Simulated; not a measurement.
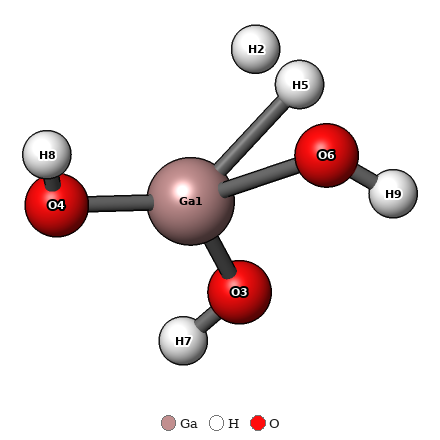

The system is the reacting system GaH5O3 (fragments GaH₅O₃ where the first distance is long, GaH₃O₃ + H₂ where the second is long); the picture shows the reference structure. Coordinates scanned: (1) distance H2–H5 (bond that forms); (2) distance Ga1–H2 (bond that breaks). Relaxed at each point: all other coordinates. The grid has 9 × 9 points. Points are written as (first, second). All energies are given in eV relative to the lowest grid point. Energies and slopes of some neighbouring points disagree (a jump in structure or state, or too coarse a mesh). The reference is spin-restricted, so regions where a bond is pulled apart into radicals lie too high. Method: RKS PBE0-D4/def2-SVP.

Its coordinates:

```xyz
9

Ga    0.0248   -0.0766    0.4573
H    -1.1360    1.2660   -0.5006
O    -0.9008   -1.5470    0.7933
O     1.2793    0.6033    1.5037
H    -0.5862    0.8347   -1.1922
O     0.3484    0.1211   -1.7019
H    -0.7342   -1.9115    1.6695
H     1.7464    1.3537    1.1207
H    -0.0417   -0.6437   -2.1498
```

Range: distance H2–H5 (bond that forms) from 0.666 to 1.866 Å; distance Ga1–H2 (bond that breaks) from 1.377 to 3.177 Å.

Q: Predict the map.

A: The lowest grid point is at (1.866 Å, 1.511 Å). It lies at the edge of the scanned range, so the true minimum may lie outside. Some other grid points that lie below all their computed neighbours, which need not make them true minima: (0.755 Å, 2.633 Å) (0.22 eV higher). The highest grid point, (1.866 Å, 3.177 Å), lies 2.86 eV above the lowest.

```tsv
second ↓, first →	0.666	0.755	0.878	1.018	1.171	1.333	1.504	1.682	1.866
3.177	0.43	0.23	0.40	0.91	1.58	2.17	2.46	2.73	2.86
2.900	0.43	0.23	0.40	0.90	1.57	2.11	2.31	2.42	2.50
2.633	0.42	0.22	0.39	0.90	1.55	1.90	1.98	2.02	2.05
2.377	0.43	0.23	0.39	0.90	1.48	1.56	1.55	1.54	1.53
2.134	0.48	0.27	0.43	0.94	1.23	1.15	1.07	1.01	0.97
1.905	0.62	0.40	0.54	1.05	0.92	0.74	0.60	0.51	0.43
1.695	0.91	0.68	0.80	1.00	0.69	0.45	0.28	0.15	0.05
1.511	1.46	1.22	1.33	1.13	0.74	0.47	0.27	0.12	0.00
1.377	2.18	1.94	2.05	1.55	1.13	0.83	0.62	0.45	0.32
```

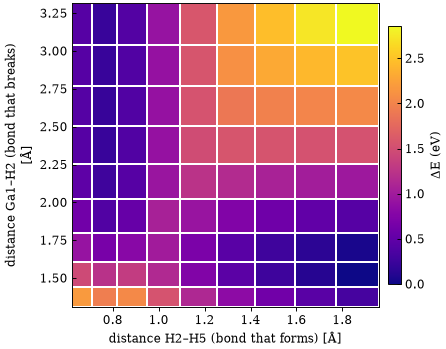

Drawn: one coloured cell a grid point.

Time for the 81 points that were run: 40 min on 1 thread of Arm Neoverse V1, with other jobs on the host.
